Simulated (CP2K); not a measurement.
**C2H2AlFO (SMILES [OH][Al]1[CH]=[C]1F): a chain of runs**

Wanted: a structure relaxation (GFN0-xTB), then a short trajectory (GFN0-xTB) of C2H2AlFO. 

The calculation is run with CP2K 2026.2.

3 further runs of the same task are left out: 1 that didn't finish, 2 set aside as unsound or not needed.

## Step 1: Starting point

C2H2AlFO has 7 atoms, charge 0, and is taken as a singlet. As SMILES, `[OH][Al]1[CH]=[C]1F`. The shape comes from GFN2-xTB, which is rough for such elements, and wasn't checked as a minimum. The run starts from this shape.

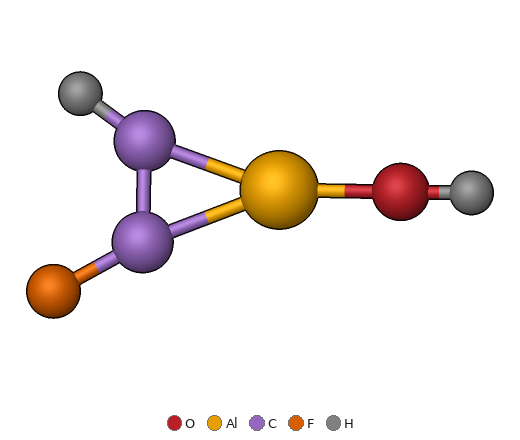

The structure, seen from a chosen angle (oxygen red, aluminium amber, carbon purple, fluorine orange, hydrogen grey).

## Step 2: A structure relaxation at GFN0-xTB (run 1)

molecule.xyz reads:

```xyz
7

O     -1.592810     0.542720     1.669000
Al    -0.496160     0.142060     0.523170
C      0.717350    -0.910990    -0.566510
C      0.746190     0.405160    -0.970360
F      1.559400     0.773020    -1.999840
H     -2.229390     0.774530     2.337950
H      1.295420    -1.726510    -0.993420
```

run.inp reads:

```
&global
  project_name run
  run_type GEO_OPT
  print_level LOW
&end

&force_eval
  method Quickstep
  &dft
    &qs
      method XTB
      eps_default 1.0E-10
      &xtb
        gfn_type 0
        check_atomic_charges F
      &end
    &end
    &poisson
      periodic NONE
      poisson_solver ANALYTIC
    &end
    &scf
      scf_guess ATOMIC
      eps_scf 1.0E-07
      max_scf 150
      added_mos 8
      &diagonalization
        algorithm STANDARD
      &end
      &mixing
        method DIRECT_P_MIXING
        alpha 0.4
      &end
      &smear ON
        method FERMI_DIRAC
        electronic_temperature [K] 300
      &end
    &end
    &print
      &moments
        periodic F
        reference COM
        max_moment 1
      &end
      &mulliken OFF
      &end
      &hirshfeld OFF
      &end
    &end
  &end
  &subsys
    &cell
      abc 13.8 12.5 14.3
      periodic NONE
    &end
    &topology
      coord_file_name molecule.xyz
      coord_file_format XYZ
      &center_coordinates
      &end
    &end
  &end
&end

&motion
  &geo_opt
    optimizer BFGS
    max_iter 100
    max_force 4.5E-04
    rms_force 3.0E-04
  &end
  &print
    &trajectory
      &each
        geo_opt 1
      &end
    &end
    &forces ON
      &each
        geo_opt 1
      &end
    &end
    &restart OFF
    &end
    &restart_history OFF
    &end
  &end
&end
```

The run is started by

```sh
$ OMP_NUM_THREADS=1 cp2k.psmp -i run.inp -o run.out
```

What it wrote:

```text
CP2K| version string:                                       CP2K version 2026.2
 CP2K| Input file name                                                   run.inp

 GLOBAL| Basis set file name                                           BASIS_SET
 GLOBAL| Potential file name                                           POTENTIAL
 GLOBAL| Coordinate file name                                       molecule.xyz
 GLOBAL| Method name                                                        CP2K
 GLOBAL| Project name                                                        run
 GLOBAL| Run type                                                        GEO_OPT
 GLOBAL| FFT library                                                       FFTW3
 GLOBAL| Diagonalization library                                       ScaLAPACK
 GLOBAL| Global print level                                                  LOW
 GLOBAL| Total number of message passing processes                             1
 GLOBAL| Number of threads for this process                                    1
 GLOBAL| CPU model name                                                  UNKNOWN

 GENERATE|  Preliminary Number of Bonds generated:                             0
 GENERATE|  Achieved consistency in connectivity generation.

 TOTAL NUMBERS AND MAXIMUM NUMBERS

  Total number of            - Atomic kinds:                                   5
                             - Atoms:                                          7
                             - Shell sets:                                    15
                             - Shells:                                        15
                             - Primitive Cartesian functions:                 98
                             - Cartesian basis functions:                     30
                             - Spherical basis functions:                     29

  Maximum angular momentum of the orbital basis functions:                     2
                        added MOs                                         8    0
                        --------------------------------------------------------
                        Smear method:                                FERMI_DIRAC
                        Electronic temperature [K]:                        300.0
                        Electronic temperature [a.u.]:                  9.50E-04
                        Accuracy threshold:                             1.00E-10
                        --------------------------------------------------------
                        No outer SCF

 BFGS| Use rational function optimization for step estimation:                NO
 BFGS| Use model Hessian for initial guess:                                  YES
 BFGS| Restart Hessian:                                                       NO
 BFGS| Trust radius:                                                       0.472

 *******************************************************************************
 ***                     STARTING GEOMETRY OPTIMIZATION                      ***
 ***                                   BFGS                                  ***
 *******************************************************************************
 EEQ| Molecular solver time[s]                                             0.000

 Extrapolation method: initial_guess

 Number of electrons:                                                         26
 Number of occupied orbitals:                                                 13
 Number of molecular orbitals:                                                21

 Number of orbital functions:                                                 29
 Number of independent orbital functions:                                     29

 Diagonalization                       Time:      0.00            -13.6331463400
  Core Hamiltonian energy:                                    -13.63808218687150
  Repulsive potential energy:                                   0.10602743887654
  SRB Correction energy:                                       -0.01270551200925
  Charge equilibration energy:                                 -0.09979063369207
  Dispersion energy:                                           -0.00130095829216
  Electronic entropic energy:                                  -0.00000000000000
  Fermi energy:                                                -0.33167776962371

  Total energy:                                               -13.63314633997919

 TB_DIPOLE| Dipole type                                             non-periodic
 TB_DIPOLE| Ref. Point [Bohr]      13.83085969      13.14327584      12.88551297
 TB_DIPOLE| Moment [a.u.]          -1.99016732       0.56485616       2.11230794
 TB_DIPOLE| Moment [Debye]         -5.05850029       1.43572102       5.36895075
 TB_DIPOLE| Derivative [a.u.]       0.00000000       0.00000000       0.00000000
 EEQ| Molecular solver time[s]                                             0.000
 EEQ| Molecular solver time[s]                                             0.000

 ENERGY| Total FORCE_EVAL ( QS ) energy [hartree]            -13.633146339979186

 OPT| **************************************************************************
 OPT| Step number                                                              0
 OPT| Optimization method                                                   BFGS
 OPT| Total energy [hartree]                                      -13.6331463400
 OPT| Used time [s]                                                        0.005
 OPT| **************************************************************************
 OPT| Estimated peak process memory [MiB]                                    140

[... 23 lines left out ...]
  Total energy:                                               -13.63544420368591
[... 56 lines left out ...]
  Core Hamiltonian energy:                                    -13.65402011125005
[... 33 lines left out ...]
 OPT| Maximum step size is converged                                          NO
[... 40 lines left out ...]
 TB_DIPOLE| Dipole type                                             non-periodic
[... 55 lines left out ...]
  Repulsive potential energy:                                   0.11913922438210
[... 35 lines left out ...]
 OPT| Convergence limit for RMS step size                           0.0015000000
[... 38 lines left out ...]
 TB_DIPOLE| Ref. Point [Bohr]      13.81368946      13.12284740      12.91151275
[... 55 lines left out ...]
  SRB Correction energy:                                       -0.01288925577939
[... 35 lines left out ...]
 OPT| RMS step size is converged                                              NO
[... 38 lines left out ...]
 TB_DIPOLE| Moment [a.u.]          -1.95789636       0.65278440       2.05409137
[... 57 lines left out ...]
  Charge equilibration energy:                                 -0.09646514962346
[... 37 lines left out ...]
 OPT| Convergence limit for maximum gradient                        0.0004500000
[... 36 lines left out ...]
 TB_DIPOLE| Moment [Debye]         -4.99436812       1.57614435       5.26788369
[... 55 lines left out ...]
  Dispersion energy:                                           -0.00131793632121
[... 37 lines left out ...]
 OPT| Maximum gradient is converged                                           NO
[... 38 lines left out ...]
 TB_DIPOLE| Derivative [a.u.]       0.00000000       0.00000000       0.00000000
[... 55 lines left out ...]
  Electronic entropic energy:                                  -0.00000000000000
[... 39 lines left out ...]
 OPT| Convergence limit for RMS gradient                            0.0003000000
[... 42 lines left out ...]
 OPT| Total energy [hartree]                                      -13.6368773382
[... 49 lines left out ...]
  Fermi energy:                                                -0.33862922217319
[... 39 lines left out ...]
 OPT| RMS gradient is converged                                               NO
[... 51 lines left out ...]
 OPT| Convergence limit for maximum step size                       0.0030000000
[... 39 lines left out ...]
  Total energy:                                               -13.63696999208187
[... 56 lines left out ...]
  Core Hamiltonian energy:                                    -13.64907570326421
[... 33 lines left out ...]
 OPT| Maximum step size is converged                                          NO
[... 40 lines left out ...]
 TB_DIPOLE| Dipole type                                             non-periodic
[... 55 lines left out ...]
  Repulsive potential energy:                                   0.11748991242067
[... 35 lines left out ...]
 OPT| Convergence limit for RMS step size                           0.0015000000
[... 38 lines left out ...]
 TB_DIPOLE| Ref. Point [Bohr]      13.78894872      13.10306489      12.94979918
[... 55 lines left out ...]
  SRB Correction energy:                                       -0.01289461403985
[... 35 lines left out ...]
 OPT| RMS step size is converged                                              NO
[... 38 lines left out ...]
 TB_DIPOLE| Moment [a.u.]          -1.99113612       0.36418966       2.18265002
[... 55 lines left out ...]
  Charge equilibration energy:                                 -0.10009265025108
[... 37 lines left out ...]
 OPT| Convergence limit for maximum gradient                        0.0004500000
[... 36 lines left out ...]
 TB_DIPOLE| Moment [Debye]         -5.08141287       0.95909116       5.55847056
[... 55 lines left out ...]
  Dispersion energy:                                           -0.00131994044075
[... 37 lines left out ...]
 OPT| Maximum gradient is converged                                           NO
[... 36 lines left out ...]
 TB_DIPOLE| Derivative [a.u.]       0.00000000       0.00000000       0.00000000
[... 55 lines left out ...]
  Electronic entropic energy:                                  -0.00000000000000
[... 39 lines left out ...]
 OPT| Convergence limit for RMS gradient                            0.0003000000
[... 42 lines left out ...]
 OPT| Total energy [hartree]                                      -13.6371837654
[... 47 lines left out ...]
  Fermi energy:                                                -0.32383142632990
[... 39 lines left out ...]
 OPT| RMS gradient is converged                                              YES
[... 18 lines left out ...]
  Core Hamiltonian energy:                                    -13.65260441034193
  Repulsive potential energy:                                   0.11668108080731
  SRB Correction energy:                                       -0.01289408650823
  Charge equilibration energy:                                 -0.09994211592024
  Dispersion energy:                                           -0.00131895317701
  Electronic entropic energy:                                  -0.00000000000000
  Fermi energy:                                                -0.32382176687600

  Total energy:                                               -13.63718439863188

 TB_DIPOLE| Dipole type                                             non-periodic
 TB_DIPOLE| Ref. Point [Bohr]      13.79393550      13.13902670      12.93164218
 TB_DIPOLE| Moment [a.u.]          -1.97913938       0.42007460       2.14875241
 TB_DIPOLE| Moment [Debye]         -5.03047004       1.06772304       5.46158335
 TB_DIPOLE| Derivative [a.u.]       0.00000000       0.00000000       0.00000000
 EEQ| Molecular solver time[s]                                             0.000
 EEQ| Molecular solver time[s]                                             0.000

 ENERGY| Total FORCE_EVAL ( QS ) energy [hartree]            -13.637184398631875

 OPT| **************************************************************************
 OPT| Step number                                                             30
 OPT| Optimization method                                                   BFGS
 OPT| Total energy [hartree]                                      -13.6371843986
 OPT| Effective energy change [hartree]                            -0.0000000537
 OPT| Predicted energy change [hartree]                            -0.0000000458
 OPT| Scaling factor                                                0.2217500331
 OPT| Step size                                                     0.0010930481
 OPT| Trust radius                                                  0.4724315332
 OPT| Decrease in energy                                                     YES
 OPT| Used time [s]                                                        0.006
 OPT|
 OPT| Maximum step size                                             0.0010930481
 OPT| Convergence limit for maximum step size                       0.0030000000
 OPT| Maximum step size is converged                                         YES
 OPT|
 OPT| RMS step size                                                 0.0004711041
 OPT| Convergence limit for RMS step size                           0.0015000000
 OPT| RMS step size is converged                                             YES
 OPT|
 OPT| Maximum gradient                                              0.0000289725
 OPT| Convergence limit for maximum gradient                        0.0004500000
 OPT| Maximum gradient is converged                                          YES
 OPT|
 OPT| RMS gradient                                                  0.0000157636
 OPT| Convergence limit for RMS gradient                            0.0003000000
 OPT| RMS gradient is converged                                              YES
 OPT| **************************************************************************
 OPT| Estimated peak process memory after this step [MiB]                    140

 *******************************************************************************
 ***                    GEOMETRY OPTIMIZATION COMPLETED                      ***
 *******************************************************************************

 write_final_structure: Optimization converged, writing XYZ file gladly:
  run-FINAL-1_30.xyz

 write_final_structure: Optimization converged, writing CIF file gladly:
  run-FINAL-1_30.cif

 write_final_structure: Done!

                    Reevaluating energy at the minimum
 EEQ| Molecular solver time[s]                                             0.000

 Extrapolation method: ASPC

 Number of electrons:                                                         26
 Number of occupied orbitals:                                                 13
 Number of molecular orbitals:                                                21

 Number of orbital functions:                                                 29
 Number of independent orbital functions:                                     29

 Diagonalization                       Time:      0.00            -13.6371843986
  Core Hamiltonian energy:                                    -13.65260441034193
  Repulsive potential energy:                                   0.11668108080731
  SRB Correction energy:                                       -0.01289408650823
  Charge equilibration energy:                                 -0.09994211592024
  Dispersion energy:                                           -0.00131895317701
  Electronic entropic energy:                                  -0.00000000000000
  Fermi energy:                                                -0.32382176687600

  Total energy:                                               -13.63718439863188

 TB_DIPOLE| Dipole type                                             non-periodic
 TB_DIPOLE| Ref. Point [Bohr]      13.79393550      13.13902670      12.93164218
 TB_DIPOLE| Moment [a.u.]          -1.97913938       0.42007460       2.14875241
 TB_DIPOLE| Moment [Debye]         -5.03047004       1.06772304       5.46158335
 TB_DIPOLE| Derivative [a.u.]       0.00000000       0.00000000       0.00000000

 ENERGY| Total FORCE_EVAL ( QS ) energy [hartree]            -13.637184398631875

 MEMORY| Estimated peak process memory [MiB]                                 141

 -------------------------------------------------------------------------------
 -                                                                             -
 -                                T I M I N G                                  -
 -                                                                             -
 -------------------------------------------------------------------------------
 SUBROUTINE                       CALLS  ASD         SELF TIME        TOTAL TIME
                                MAXIMUM       AVERAGE  MAXIMUM  AVERAGE  MAXIMUM
 CP2K                                 1  1.0    0.002    0.002    0.202    0.202
 cp_geo_opt                           1  2.0    0.000    0.000    0.190    0.190
 geoopt_bfgs                          1  3.0    0.004    0.004    0.190    0.190
 cp_eval_at                          32  4.0    0.002    0.002    0.176    0.176
 qs_forces                           31  5.0    0.002    0.002    0.169    0.169
 qs_energies                         32  6.0    0.001    0.001    0.143    0.143
 init_scf_run                        32  7.0    0.000    0.000    0.073    0.073
 scf_env_initial_rho_setup           32  8.0    0.000    0.000    0.069    0.069
 wfi_extrapolate                     32  9.0    0.001    0.001    0.068    0.068
 dbcsr_multiply_generic             240 11.8    0.004    0.004    0.055    0.055
 build_gfn0_xtb_matrices             63  7.0    0.037    0.037    0.046    0.046
 cp_dbcsr_sm_fm_multiply            145 10.4    0.001    0.001    0.044    0.044
 cp_dbcsr_plus_fm_fm_t               95 10.0    0.001    0.001    0.039    0.039
 qs_energies_init_hamiltonians       32  7.0    0.000    0.000    0.027    0.027
 calculate_dm_sparse                 64  9.5    0.000    0.000    0.027    0.027
 -------------------------------------------------------------------------------

 -------------------------------------------------------------------------------
```

Run time: 0.38 s. Hardware: 1 thread of Arm Neoverse V2, shared host.

Steps, from the record of the run:

| step | energy from the first frame kept (eV) | largest force (eV/Å) |
| --- | --- | --- |
| 1 | 0.0000 | 0.5876 |
| 3 | -0.0304 | 0.1652 |
| 5 | -0.0315 | 0.0502 |
| 7 | -0.0340 | 0.2773 |
| 9 | -0.0351 | 0.2957 |
| 11 | 0.0461 | 1.2557 |
| 13 | -0.0390 | 0.2419 |
| 15 | -0.0404 | 0.1869 |
| 17 | -0.0360 | 0.4380 |
| 19 | -0.0440 | 0.0608 |
| 21 | -0.0448 | 0.0997 |
| 23 | -0.0467 | 0.1525 |
| 25 | -0.0470 | 0.1159 |
| 27 | -0.0473 | 0.0330 |
| 29 | -0.0474 | 0.0062 |
| 31 | -0.0474 | 0.0020 |

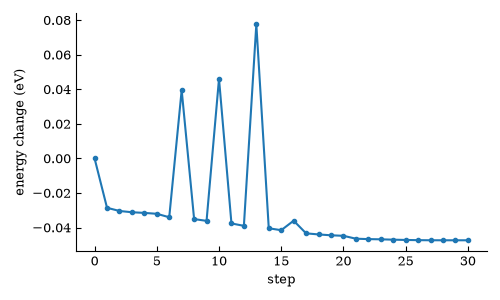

Energy along the run.

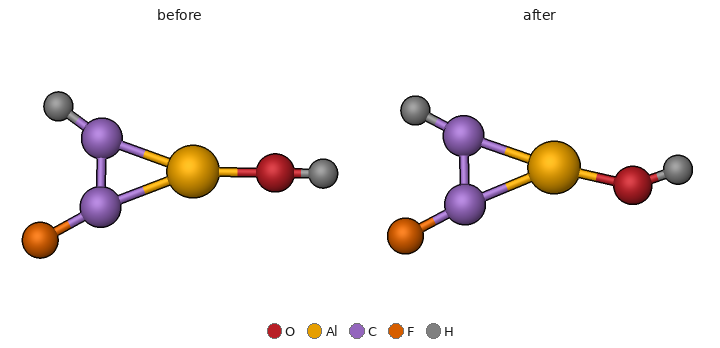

Before and after, at one scale.

After the run. Bond lengths: O1–Al2 1.610 Å, Al2–C3 1.919 Å, Al2–C4 1.908 Å, C3–C4 1.377 Å, C4–F5 1.335 Å, O1–H6 0.946 Å, C3–H7 1.094 Å. Angles: O1–Al2–C3 173.6°, O1–Al2–C4 144.2°, C3–Al2–C4 42.2°, Al2–C3–C4 68.5°, Al2–C4–C3 69.3°, Al2–C4–F5 174.5°, C3–C4–F5 116.2°, Al2–O1–H6 147.7°, Al2–C3–H7 171.3°, C4–C3–H7 120.2°.

[end of part 1 of 2]
